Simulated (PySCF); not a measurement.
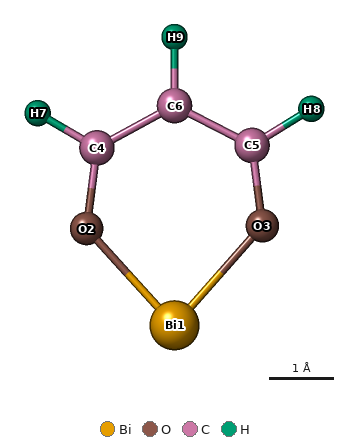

The input geometry of run A (ball-and-stick view, seen on its broad side; atoms are numbered from 1 in the order of the input). Sticks mark near contacts.

# Two runs on C3H3BiO2

System: C3H3BiO2, charge +2.
Method of run A: RKS PBE0, Bi def2-SVP with ECP60, O def2-SVP, C def2-SVP, H def2-SVP; non-relativistic Hamiltonian with a scalar-relativistic core potential; density fitting (PySCF 2.14.0).

Text and figures count atoms from 1; the logs count them from 0 in places.

## The input, run A
```python
mol = gto.M(atom='''
Bi     0.00000    -0.00000    -0.61526
O      1.40046    -0.00000     0.95243
O     -1.40046     0.00000     0.95243
C      1.23583    -0.00000     2.23804
C     -1.23583     0.00000     2.23804
C     -0.00000     0.00000     2.89321
H      2.18058    -0.00000     2.80677
H     -2.18058     0.00000     2.80677
H     -0.00000     0.00000     3.98817''',
    basis={'Bi': 'def2-SVP', 'O': 'def2-SVP', 'C': 'def2-SVP', 'H': 'def2-SVP'},
    ecp={'Bi': 'def2-SVP'},
    charge=2, spin=0)
mf = dft.RKS(mol, xc='PBE0')
mf.grids.atom_grid = (50, 194)  # f atoms: at least (60, 302), unpruned
mf = mf.density_fit()  # Bi def2-universal-JKFIT, O def2-universal-JKFIT, C def2-universal-JKFIT, H def2-universal-JKFIT
mf.conv_tol = 1e-08; mf.max_cycle = 55
mf.kernel(dm0)
```

The script is an equivalent of the set-up of the self-consistent field. The run itself was carried out by a driver, which started from the orbitals of the step before it where there was one and computed the further properties.

Launched with:
```bash
OMP_NUM_THREADS=2 python <driver script>
```

Hardware: 2 threads of Intel Xeon (Sapphire Rapids), 16 GiB of memory available, shared host.

## Output (run A)
```
init E= -476.56642276292
  HOMO = -0.79284953643851  LUMO = -0.62708246245364  gap/eV = 4.51075
cycle= 1 E= -479.2911828548  delta_E= -2.72  |g|= 1.76  |ddm|= 3.35
  HOMO = -0.441987670321623  LUMO = -0.379073284432096  gap/eV = 1.71199
cycle= 2 E= -474.53898687476  delta_E= 4.75  |g|= 3.99  |ddm|= 4.85
  HOMO = -0.672800844325693  LUMO = -0.502707269403452  gap/eV = 4.62848
cycle= 3 E= -479.894465548919  delta_E= -5.36  |g|= 0.451  |ddm|= 4.41
  HOMO = -0.661014423041891  LUMO = -0.575076539030384  gap/eV = 2.33849
cycle= 4 E= -479.948228481583  delta_E= -0.0538  |g|= 0.273  |ddm|= 1.19
  HOMO = -0.673229546474957  LUMO = -0.544457320205144  gap/eV = 3.50407
cycle= 5 E= -479.970622054003  delta_E= -0.0224  |g|= 0.101  |ddm|= 0.488
  HOMO = -0.662559286656247  LUMO = -0.545198915131333  gap/eV = 3.19354
cycle= 6 E= -479.972952237939  delta_E= -0.00233  |g|= 0.0395  |ddm|= 0.146
  HOMO = -0.666587030093101  LUMO = -0.543694550891257  gap/eV = 3.34407
cycle= 7 E= -479.973436171144  delta_E= -0.000484  |g|= 0.0112  |ddm|= 0.0501
  HOMO = -0.667229644040994  LUMO = -0.544231258146151  gap/eV = 3.34696
cycle= 8 E= -479.973464108308  delta_E= -2.79e-05  |g|= 0.00273  |ddm|= 0.0117
  HOMO = -0.667243013772616  LUMO = -0.543957239608829  gap/eV = 3.35478
cycle= 9 E= -479.973466265925  delta_E= -2.16e-06  |g|= 0.000365  |ddm|= 0.00385
  HOMO = -0.667271358403266  LUMO = -0.543957296632648  gap/eV = 3.35555
cycle= 10 E= -479.973466307549  delta_E= -4.16e-08  |g|= 4.43e-05  |ddm|= 0.000574
  HOMO = -0.667268544154279  LUMO = -0.54395783408561  gap/eV = 3.35546
cycle= 11 E= -479.973466307911  delta_E= -3.62e-10  |g|= 7.08e-06  |ddm|= 4.74e-05
  HOMO = -0.667268736884182  LUMO = -0.543957450183097  gap/eV = 3.35547
Extra cycle  E= -479.973466307897  delta_E= 1.35e-11  |g|= 1.17e-05  |ddm|= 1.81e-05
converged SCF energy = -479.973466307897
```

The input of run B differs as follows (lines with − go, lines with + come):
```diff
-Bi     0.00000    -0.00000    -0.61526
-O      1.40046    -0.00000     0.95243
-O     -1.40046     0.00000     0.95243
-C      1.23583    -0.00000     2.23804
-C     -1.23583     0.00000     2.23804
-C     -0.00000     0.00000     2.89321
-H      2.18058    -0.00000     2.80677
-H     -2.18058     0.00000     2.80677
-H     -0.00000     0.00000     3.98817''',
+Bi     0.00000     0.00000     0.00000
+O      1.40000     0.00000     1.82480
+O     -1.40000     0.00000     1.82480
+C      1.24000     0.00000     3.08480
+C     -1.24000     0.00000     3.08480
+C      0.00000     0.00000     3.74480
+H      2.17000     0.00000     3.68480
+H     -2.17000     0.00000     3.68480
+H      0.00000     0.00000     4.82480''',
```

Predict how the results change.

With the same method and basis, run B lies 13.3 kcal/mol higher. The HOMO goes from −18.16 to −17.55 eV. The LUMO goes from −14.80 to −15.02 eV. The SCF takes 12 iterations against 11.

## Output (run B)
```
init E= -476.501967800933
  HOMO = -0.777642042545679  LUMO = -0.611558122628775  gap/eV = 4.51937
cycle= 1 E= -479.19208522142  delta_E= -2.69  |g|= 1.79  |ddm|= 3.31
  HOMO = -0.436736186059804  LUMO = -0.336968843078949  gap/eV = 2.71481
cycle= 2 E= -473.178529686084  delta_E= 6.01  |g|= 4.21  |ddm|= 5.42
  HOMO = -0.646618920933065  LUMO = -0.505344929919559  gap/eV = 3.84426
cycle= 3 E= -479.829308773519  delta_E= -6.65  |g|= 0.491  |ddm|= 5.11
  HOMO = -0.640496103426218  LUMO = -0.576700563437014  gap/eV = 1.73597
cycle= 4 E= -479.520194182756  delta_E= 0.309  |g|=    1  |ddm|= 2.25
  HOMO = -0.651630834887586  LUMO = -0.561616695989013  gap/eV = 2.44941
cycle= 5 E= -479.928884150447  delta_E= -0.409  |g|= 0.288  |ddm|= 1.61
  HOMO = -0.633706737440775  LUMO = -0.557298477454573  gap/eV = 2.07917
cycle= 6 E= -479.945349499006  delta_E= -0.0165  |g|= 0.137  |ddm|= 0.442
  HOMO = -0.641951526933873  LUMO = -0.553301881570874  gap/eV = 2.41228
cycle= 7 E= -479.95122502899  delta_E= -0.00588  |g|= 0.0509  |ddm|= 0.121
  HOMO = -0.644695803015285  LUMO = -0.552980782654465  gap/eV = 2.49569
cycle= 8 E= -479.952077340513  delta_E= -0.000852  |g|= 0.0195  |ddm|= 0.0431
  HOMO = -0.644993096248577  LUMO = -0.551785372457218  gap/eV = 2.53631
cycle= 9 E= -479.952240905599  delta_E= -0.000164  |g|= 0.00213  |ddm|= 0.034
  HOMO = -0.645041701332239  LUMO = -0.552004177050346  gap/eV = 2.53168
cycle= 10 E= -479.952242499535  delta_E= -1.59e-06  |g|= 0.000394  |ddm|= 0.00302
  HOMO = -0.645022505640572  LUMO = -0.55201210261388  gap/eV = 2.53094
cycle= 11 E= -479.952242561331  delta_E= -6.18e-08  |g|= 3.57e-05  |ddm|= 0.00063
  HOMO = -0.645025460257109  LUMO = -0.552011299472461  gap/eV = 2.53104
cycle= 12 E= -479.952242561751  delta_E= -4.2e-10  |g|= 1.02e-05  |ddm|= 4.92e-05
  HOMO = -0.645027053250445  LUMO = -0.552010128722507  gap/eV = 2.53112
Extra cycle  E= -479.952242561452  delta_E= 2.99e-10  |g|= 2.89e-05  |ddm|= 5.69e-05
converged SCF energy = -479.952242561452
```

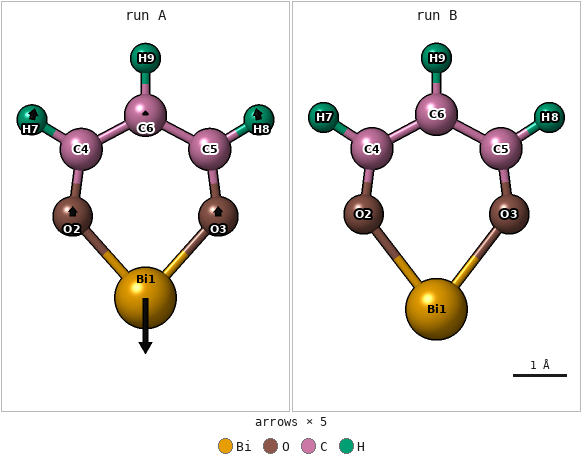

The two input geometries at one scale (ball-and-stick view, seen at a tilt). The black arrows on the first give the shifts of the atoms after the best rigid fit, magnified 5 times. The largest move after the best rigid fit is that of Bi1, 0.22 Å. By element the largest moves are Bi 0.22 Å, H 0.05 Å, O 0.04 Å, C 0.02 Å. Among the contacts that change: Bi1–O2 2.102 → 2.300 Å, O2–C4 1.296 → 1.270 Å, C6–H9 1.095 → 1.080 Å, C4–C6 1.399 → 1.405 Å.

## The two runs side by side

```csv
quantity,run A,run B
outcome,converged,converged
total energy (hartree),−479.973466,−479.952243
HOMO (eV),−18.16,−17.55
LUMO (eV),−14.80,−15.02
SCF iterations,11,12
basis functions,111,111
wall time (shared host),2.6 s,3.4 s
```
